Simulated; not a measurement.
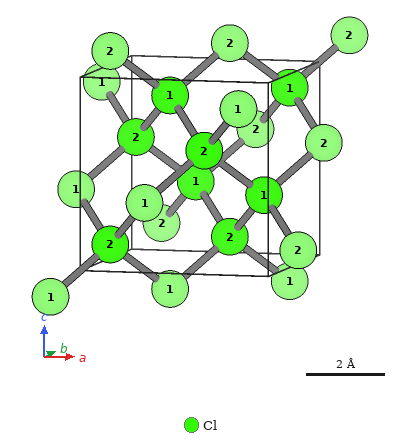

Fig. 1: The input geometry (ball-and-stick view of the cell 4 times as large as that of the calculation, set on its symmetry axes, seen slightly off an axis; neighbours outside the cell are drawn fainter; atoms are numbered from 1 in the order of the input). An atom can appear more than once, as a periodic image. Near neighbours in the periodic cell (some may lie outside the picture): Cl has 4 Cl at 2.17 Å.

**Run report: Cl, single-point calculation**

System: Cl (Fd-3m, 2 atoms in the cell).
Method: DFT, PBEsol, all-electron datasets made for the crystal.

**Input**
```yaml
crystal:
  lattice:
    - [0.0, 2.5062159262, 2.5062159262]
    - [2.5062159262, 0.0, 2.5062159262]
    - [2.5062159262, 2.5062159262, 0.0]
  atoms:
    - { symbol: Cl, position: [-0.125, -0.125, -0.125] }
    - { symbol: Cl, position: [0.125, 0.125, 0.125] }
  symmetry: { detect: false }
kpoints:
  mp_grid: { grid: [18, 18, 18] }
scf:
  occupations: { method: fermi_dirac, width: 0.1 }
hamiltonian:
  xc: pbesol
  pseudopotentials: { kind: all_electron, datasets: crystal }
output:
  forces: true
  stress: true
  eigenvalues: true
basis:
  xc_grid: 1
```

Machine: 1 thread of Arm Neoverse V1, 24 GiB of memory available, shared host.

Command:
```bash
dft run input.yaml --threads 1 --pin off --max-ram 2048MiB --backend cpu --events-out ev --progress --plain --runs-dir out
```

**What the program printed**
```
hamiltonian.pseudopotentials.datasets: crystal makes datasets for this crystal and solves the spheres of its atoms anew in each pass: cutoff 340.0 eV, the density's 1360.0 eV; recipe d0ae4a9af4af.33, for an error of 0.50 meV an atom under PBE, 1.0 meV for the cell; an energy difference from a run of another recipe may be off by several times the error for the cell, under r2SCAN by more, where some 0.1 meV an atom stays at smaller errors; Cl in spheres of 1.085 Å, 7 of its electrons in bands
Engine: dft, aarch64-unknown-linux-gnu
Pseudopotentials: kind: all_electron
Pseudopotential: Cl, paw, valence charge 7, recommended cutoff 340 eV (normal), crystal/all_electron/pbesol/scalar/gaussian/Cl, Koelling and Harmon's equation, gaussian nucleus
Functional definition: PBEsol
  exchange = pbesol_x
  correlation = pbesol_c
Error: memory limit exceeded: the `scf loop` phase needs 4.24 GiB against the run's memory maximum of 2.00 GiB; largest carriers: site augmentations 3.20 GiB, ion tables 0.43 GiB, unmodelled-tail allowance 0.28 GiB, wavefunctions 0.21 GiB, plane-wave basis 0.09 GiB; wavefunction blocks cannot be spilled: a run that solves its atoms' spheres anew in each pass reads every wavefunction block at once
with nothing else changed it takes a maximum of at least 4.25 GiB, with nothing to spare, and 4.67 GiB leaves up to a tenth: --max-ram 4.67GiB where that set the maximum, else more of the term that did, and with no share typed, where 4.67 GiB is over 0.88 of the host's memory or its container's limit, a share of 0.88 or more that holds the maximum too (--max-ram-frac F), where one does; The budget is ten elevenths of this run's memory maximum, which was set by `override`, `--max-ram`. Only more of that lifts it, as far as the next of its terms, where there is one: `probe`, the memory found free on the host or within its container's limit (plus what this process already holds); `hard-limit-fraction`, `--max-ram-frac`'s share of the host's memory or its container's limit, at most the whole. Or run on fewer --threads (every phase holds memory for each worker), or reduce the deck (k-points, bands, cutoff, basis.xc_grid; a resume cannot: its deck is fixed); --dry-run prints the memory plan (there is none under scf.eigensolver.kind: dense, nor of a phonons: deck that is refused for the q-mesh of its integrals; under relax.cell it leaves out what runs after the relaxation; the manual's page Python interface lists what else it leaves out, under The engine at run.memory_plan())
```

**What the run reported**

| quantity | value |
| --- | --- |
| outcome | refused by the program |
| space group (tolerance 0.01 Å) | Fd-3m (227) |

**Diagnosis**

Settings chosen away from the usual ones: kpoints.mp_grid.grid = [18, 18, 18], basis.xc_grid = 1, crystal.symmetry = {"detect": false}. The program refused the input: “memory limit exceeded: the `scf loop` phase needs 4.24 GiB against the run's memory maximum of 2.00 GiB; largest carriers: site augmentations 3.20 GiB, ion tables 0.43 GiB, unmodelled-tail allowance 0.28 GiB, wavefunctions 0.21 GiB, plane-wave basis 0.09 GiB …”

Cost: the run behind this (2 atoms in its input) lasted 0.69 s of wall time on one thread of Arm Neoverse V1. The machine was shared, and the program was a development build.
